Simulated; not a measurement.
# C2H8OSi2: molecular dynamics, part 2 of 2

The plan is to follow the molecule's vibrations and see whether its bonds hold. The start is relaxed first. Runs: 250 steps of 1 fs under a Langevin thermostat at 1000 K; 250 steps of 0.25 fs under a Langevin thermostat at 100 K. SMILES of the start: [SiH3][SiH]1CCO1.

RKS PBE-D4/6-31G*. The steps go on from the part before.

## 8. Run 2

250 steps of 0.25 fs under a Langevin thermostat at 100 K, from the relaxed start. H is given a mass of 10 u.

Contents of input.yaml:

```yaml
crystal:
  periodic: [false, false, false]
  atoms:
    - { symbol: Si, position_ang: [0.304026, -1.125648, 2.014802] }
    - { symbol: Si, position_ang: [0.170937, -0.752078, -0.304949] }
    - { symbol: C, position_ang: [0.576914, 0.989071, -0.955747] }
    - { symbol: C, position_ang: [-0.943977, 1.006044, -1.290508] }
    - { symbol: O, position_ang: [-1.384026, -0.332241, -0.881378] }
    - { symbol: H, position_ang: [1.738251, -1.341905, 2.415431] }
    - { symbol: H, position_ang: [-0.212562, 0.068078, 2.766923] }
    - { symbol: H, position_ang: [-0.485101, -2.330617, 2.44149] }
    - { symbol: H, position_ang: [0.789387, -1.915524, -1.041311] }
    - { symbol: H, position_ang: [1.232202, 1.034673, -1.839015] }
    - { symbol: H, position_ang: [0.892685, 1.751234, -0.227877] }
    - { symbol: H, position_ang: [-1.156287, 1.145712, -2.365635] }
    - { symbol: H, position_ang: [-1.502048, 1.768501, -0.717325] }
basis:
  gaussian: { orbitals: "6-31G*" }
hamiltonian:
  xc: pbe
  dispersion: d4
md:
  timestep: 0.25
  n_steps: 250
  ensemble: nvt_langevin
  temperature: 100.0
  initial_velocities: maxwell_boltzmann
  seed: 738166
  friction: 0.005
  masses: [{ species: H, mass: 10.0 }]
```

Started as:

```bash
> dft run input.yaml --threads 2 --pin off --max-ram 3072MiB --backend cpu --events-out ev --progress --plain --runs-dir out
```

The program printed, cut to the lines that bear on the results:

```text
Warning: RAYON_NUM_THREADS=2 ignored (pool sized by the plan → 2); use --threads N
[...]
Functional definition: PBE
[...]
1233 factors; their error is unknown
[...]
mean field -19992.17125914 eV, -734.6987425929 hartree, gradient 2.5e-5 eV, S^2 0.000000; 0 other end points of the search recorded, 0 dependent functions left out
[...]
reference -19992.17129673 eV, -734.6987439746 hartree; 28, 28 occupied and 71, 71 virtual orbitals, 1233 factors
md step     0: t =     0.00 fs  T =    92.3 K  F+E_penalty+E_count = -19992.46552197 eV  E_kin = 0.155112 eV  (29 SCF iters)
[...]
md step    31: t =     7.75 fs  T =    54.3 K  F+E_penalty+E_count = -19992.38775834 eV  E_kin = 0.091234 eV  (22 SCF iters)
[...]
md step    62: t =    15.50 fs  T =    66.0 K  F+E_penalty+E_count = -19992.39835403 eV  E_kin = 0.110854 eV  (24 SCF iters)
[...]
md step    93: t =    23.25 fs  T =    60.0 K  F+E_penalty+E_count = -19992.36778132 eV  E_kin = 0.100816 eV  (23 SCF iters)
[...]
md step   122: t =    30.50 fs  T =    38.8 K  F+E_penalty+E_count = -19992.34065762 eV  E_kin = 0.065235 eV  (22 SCF iters)
md step   123: t =    30.75 fs  T =    38.8 K  F+E_penalty+E_count = -19992.34152118 eV  E_kin = 0.065213 eV  (22 SCF iters)
```

## 9. The log goes on: dynamics from the start

The log, continued, cut to the lines that bear on the results:

```text
md step   124: t =    31.00 fs  T =    39.6 K  F+E_penalty+E_count = -19992.34255427 eV  E_kin = 0.066550 eV  (23 SCF iters)
[...]
md step   155: t =    38.75 fs  T =    73.0 K  F+E_penalty+E_count = -19992.39770091 eV  E_kin = 0.122623 eV  (30 SCF iters)
[...]
md step   186: t =    46.50 fs  T =    58.6 K  F+E_penalty+E_count = -19992.37070130 eV  E_kin = 0.098477 eV  (23 SCF iters)
[...]
md step   217: t =    54.25 fs  T =    90.6 K  F+E_penalty+E_count = -19992.40146432 eV  E_kin = 0.152185 eV  (24 SCF iters)
[...]
md step   248: t =    62.00 fs  T =    82.3 K  F+E_penalty+E_count = -19992.38848048 eV  E_kin = 0.138336 eV  (24 SCF iters)
md step   249: t =    62.25 fs  T =    82.7 K  F+E_penalty+E_count = -19992.38802203 eV  E_kin = 0.138961 eV  (24 SCF iters)
[...]
Atom 3 at    -0.915176     0.980341    -1.396755 Å, force     1.052939     0.217555     0.592115 eV/Å
Atom 4 at    -1.326793    -0.317777    -0.953372 Å, force    -0.428009    -0.990178     0.099856 eV/Å
Atom 5 at     1.775131    -1.152394     2.377802 Å, force     0.041978     0.071384     0.037406 eV/Å
Atom 6 at    -0.312737     0.068419     2.809987 Å, force     0.111429     0.005069    -0.080938 eV/Å
Atom 7 at    -0.316821    -2.325990     2.556331 Å, force    -0.007255     0.016911    -0.158152 eV/Å
Atom 8 at     0.751964    -1.968675    -0.927504 Å, force     0.195992    -0.240095    -0.149146 eV/Å
Atom 9 at     1.315695     0.922114    -1.913150 Å, force    -0.202218     0.021049     0.171737 eV/Å
Atom 10 at     0.961278     1.756985    -0.350762 Å, force    -0.028545    -0.119200    -0.133157 eV/Å
Atom 11 at    -1.116795     1.133107    -2.465883 Å, force    -0.049661    -0.070446    -0.210029 eV/Å
Atom 12 at    -1.480407     1.718245    -0.805381 Å, force     0.110011     0.374392    -0.086363 eV/Å
Dipole moment:     0.278668     0.232840    -0.067589 e Å
```

Run time: 15 min. Hardware: 2 threads of Arm Neoverse N1, shared host; peak memory 0.16 GiB.

## 10. Frames and traces

The trajectory, every 10 steps (energies from step 0):

```tsv
time (fs)	T (K)	potential energy change (meV/atom)
0.0	92	0.0
2.5	88	1.3
5.0	61	4.0
7.5	53	5.9
10.0	52	6.2
12.5	52	5.7
15.0	67	5.2
17.5	63	5.2
20.0	67	5.8
22.5	65	7.1
25.0	51	8.5
27.5	41	9.5
30.0	35	9.7
32.5	45	8.8
35.0	54	7.2
37.5	74	5.7
40.0	76	5.1
42.5	71	5.8
45.0	65	7.0
47.5	60	7.2
50.0	68	6.3
52.5	83	5.2
55.0	88	4.9
57.5	85	5.3
60.0	77	5.7
62.5	83	6.0
```

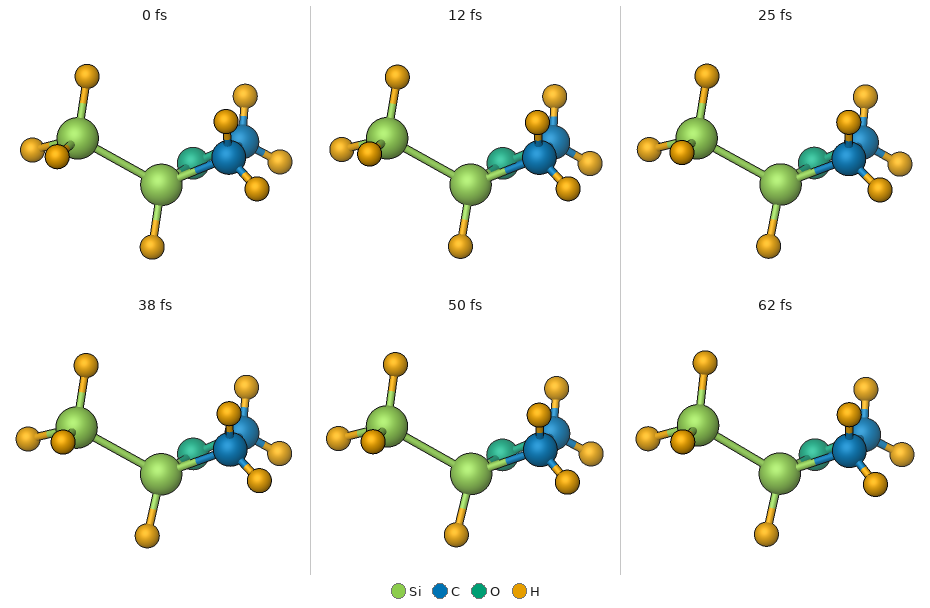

Six frames of the run, seen from a chosen angle. Sticks join atoms within a bonding distance in each frame.

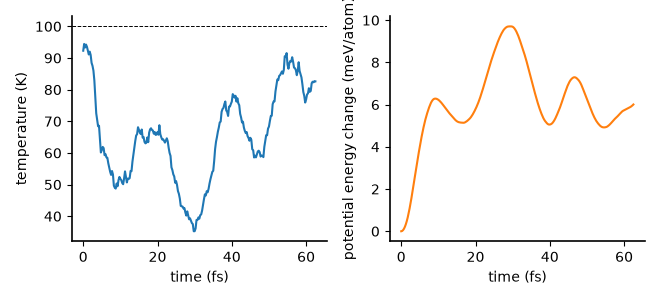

Traces against time; each panel has its own scale. The dashed line is the set temperature.

## 11. Snapshots as a file

Extended XYZ, with forces in eV/Å:

```xyz
13
time_fs=7.8 T=54 dE=0.0778
Si    0.293   -1.133    2.020    0.402    0.173   -0.187
Si    0.156   -0.766   -0.297    0.622    0.516    0.072
C     0.577    1.005   -0.966   -0.314   -1.001   -0.005
C    -0.920    1.028   -1.312   -0.388   -0.905    0.725
O    -1.365   -0.340   -0.872   -0.595    0.604   -0.493
H     1.740   -1.284    2.419   -0.061   -0.105   -0.034
H    -0.199    0.061    2.754   -0.188    0.224    0.151
H    -0.476   -2.325    2.454   -0.139   -0.270    0.125
H     0.789   -1.921   -1.013    0.065   -0.134   -0.115
H     1.195    1.034   -1.852    0.559    0.005   -0.460
H     0.899    1.748   -0.258    0.231    0.594    0.515
H    -1.149    1.127   -2.378   -0.045    0.118   -0.213
H    -1.482    1.760   -0.716   -0.149    0.181   -0.082
13
time_fs=15.5 T=66 dE=0.0672
Si    0.293   -1.141    2.023    0.244    0.396   -0.111
Si    0.158   -0.767   -0.292    0.348    0.291   -0.032
C     0.570    0.983   -0.977    0.702    0.076    0.227
C    -0.915    1.007   -1.310   -0.992   -0.044    0.001
O    -1.370   -0.328   -0.882   -0.351    0.005   -0.171
H     1.742   -1.233    2.412    0.040   -0.214   -0.015
H    -0.190    0.066    2.756   -0.210    0.118    0.093
H    -0.470   -2.335    2.474   -0.061   -0.220    0.101
H     0.793   -1.934   -0.992    0.019   -0.095   -0.121
H     1.178    1.040   -1.888    0.321   -0.146    0.003
H     0.913    1.767   -0.273   -0.114   -0.202   -0.126
H    -1.139    1.117   -2.403    0.043    0.116    0.531
H    -1.468    1.763   -0.707    0.010   -0.082   -0.379
13
time_fs=23.5 T=59 dE=0.0997
Si    0.297   -1.146    2.026   -0.087    0.398    0.182
Si    0.172   -0.760   -0.289   -0.380    0.112   -0.259
C     0.590    0.966   -0.982    0.029    0.663   -0.115
C    -0.948    0.980   -1.306    0.484    0.738   -0.460
O    -1.393   -0.316   -0.904    0.278   -0.978    0.514
H     1.753   -1.189    2.401    0.020   -0.278   -0.012
H    -0.193    0.073    2.769   -0.137   -0.136   -0.058
H    -0.469   -2.364    2.502    0.218    0.159   -0.070
H     0.793   -1.953   -0.971   -0.044    0.006   -0.112
H     1.178    1.042   -1.925    0.050   -0.235    0.479
H     0.919    1.784   -0.286   -0.173   -0.586   -0.366
H    -1.127    1.110   -2.403   -0.090    0.129    0.451
H    -1.463    1.768   -0.724   -0.167    0.009   -0.175
13
time_fs=31.2 T=39 dE=0.1217
Si    0.301   -1.141    2.030   -0.135    0.257    0.242
Si    0.177   -0.752   -0.295   -0.598    0.081   -0.298
C     0.606    0.973   -0.998   -0.741    0.022   -0.341
C    -0.965    0.980   -1.315    1.322    0.190    0.086
O    -1.405   -0.330   -0.915    0.668   -0.573    0.519
H     1.769   -1.161    2.391   -0.103   -0.279   -0.015
H    -0.208    0.071    2.779   -0.099   -0.161   -0.077
H    -0.459   -2.377    2.527    0.371    0.381   -0.195
H     0.787   -1.966   -0.958   -0.042    0.072   -0.112
H     1.196    1.042   -1.939   -0.022   -0.212    0.439
H     0.920    1.773   -0.308    0.029   -0.112    0.013
H    -1.116    1.114   -2.388   -0.308    0.137   -0.390
H    -1.468    1.770   -0.749   -0.341    0.196    0.130
13
time_fs=39.0 T=72 dE=0.0671
Si    0.302   -1.129    2.038   -0.010    0.358   -0.050
Si    0.175   -0.744   -0.302   -0.259   -0.273    0.033
C     0.600    0.980   -1.025   -0.287   -0.279    0.436
C    -0.926    0.986   -1.324   -0.227    0.086    0.117
O    -1.394   -0.355   -0.910    0.687    0.395    0.069
H     1.771   -1.148    2.382   -0.051   -0.232    0.039
H    -0.234    0.061    2.784   -0.091   -0.029    0.000
H    -0.426   -2.361    2.541    0.224    0.150   -0.145
H     0.779   -1.977   -0.942   -0.002    0.147   -0.110
H     1.221    1.024   -1.925    0.127   -0.141   -0.121
H     0.926    1.761   -0.327    0.028    0.029    0.107
H    -1.111    1.124   -2.392   -0.237   -0.031   -0.375
H    -1.483    1.771   -0.770    0.097   -0.181   -0.001
13
time_fs=47.0 T=60 dE=0.0946
Si    0.305   -1.113    2.042    0.118    0.491   -0.290
Si    0.173   -0.738   -0.305    0.373   -0.525    0.509
C     0.591    0.976   -1.035    0.849   -0.333    0.146
C    -0.895    0.995   -1.332   -1.349   -0.263   -0.805
O    -1.359   -0.369   -0.907   -0.166    0.905   -0.420
H     1.769   -1.144    2.382    0.043   -0.149    0.079
H    -0.262    0.053    2.790   -0.075    0.094    0.066
H    -0.384   -2.337    2.545    0.001   -0.186   -0.041
H     0.768   -1.977   -0.926    0.103    0.060   -0.163
H     1.258    0.996   -1.916   -0.210   -0.121    0.041
H     0.935    1.744   -0.348    0.097    0.328    0.384
H    -1.112    1.134   -2.421   -0.004   -0.215    0.370
H    -1.492    1.755   -0.791    0.218   -0.087    0.123
13
time_fs=54.8 T=92 dE=0.0640
Si    0.308   -1.089    2.039    0.111    0.391   -0.072
Si    0.178   -0.744   -0.294    0.385   -0.003    0.225
C     0.614    0.965   -1.041   -0.181   -0.160    0.259
C    -0.914    0.997   -1.374    0.594   -0.774    0.593
O    -1.331   -0.351   -0.920   -0.813    0.441   -0.555
H     1.770   -1.152    2.381    0.043   -0.037    0.061
H    -0.288    0.057    2.800    0.010    0.077    0.010
H    -0.349   -2.322    2.551   -0.089   -0.259   -0.038
H     0.756   -1.974   -0.923    0.171   -0.106   -0.169
H     1.287    0.962   -1.905   -0.005   -0.054   -0.243
H     0.948    1.744   -0.355    0.061    0.262    0.247
H    -1.107    1.138   -2.437   -0.232   -0.133   -0.482
H    -1.487    1.732   -0.802   -0.055    0.356    0.165
13
time_fs=62.5 T=83 dE=0.0781
Si    0.314   -1.062    2.034   -0.101   -0.023    0.370
Si    0.189   -0.752   -0.279   -0.369    0.501   -0.387
C     0.638    0.950   -1.035   -0.327    0.235   -0.067
C    -0.915    0.980   -1.397    1.053    0.218    0.592
O    -1.327   -0.318   -0.953   -0.428   -0.990    0.100
H     1.775   -1.152    2.378    0.042    0.071    0.037
H    -0.313    0.068    2.810    0.111    0.005   -0.081
H    -0.317   -2.326    2.556   -0.007    0.017   -0.158
H     0.752   -1.969   -0.927    0.196   -0.240   -0.149
H     1.316    0.922   -1.913   -0.202    0.021    0.172
H     0.961    1.757   -0.351   -0.029   -0.119   -0.133
H    -1.117    1.133   -2.466   -0.050   -0.070   -0.210
H    -1.480    1.718   -0.805    0.110    0.374   -0.086
```

Reading of run 2. Against a set 100 K the second half averages 71 K, going from 39 to 83 K over that half; 6 meV/atom has gone into potential energy, and a thermostat that acts over some 200 fs has not made it up in 62 fs. The bonding pattern survives the run.

## 12. Outcome

What follows sums up all 2 parts.

| quantity | value |
| --- | --- |
| relaxation of the start | 9 moves, 0.553 eV lower |
| run 1: length | 250 steps of 1 fs |
| run 1: temperature, first and last step | 923 and 516 K |
| run 1: temperature, second half | mean 585 K, from 392 to 821 K |
| run 1: potential energy, second half | +74 meV/atom from this run's first step |
| run 1: bonds formed or broken | 0 |
| run 2: length | 250 steps of 0.25 fs |
| run 2: temperature, first and last step | 92 and 83 K |
| run 2: temperature, second half | mean 71 K, from 39 to 92 K |
| run 2: potential energy, second half | +6 meV/atom from this run's first step |
| run 2: bonds formed or broken | 0 |

In words: Mean temperatures of the second halves: 585 K, 71 K. No bond formed or broke in any run. A run of 62 fs with 13 atoms shows the motion but fixes no equilibrium value.
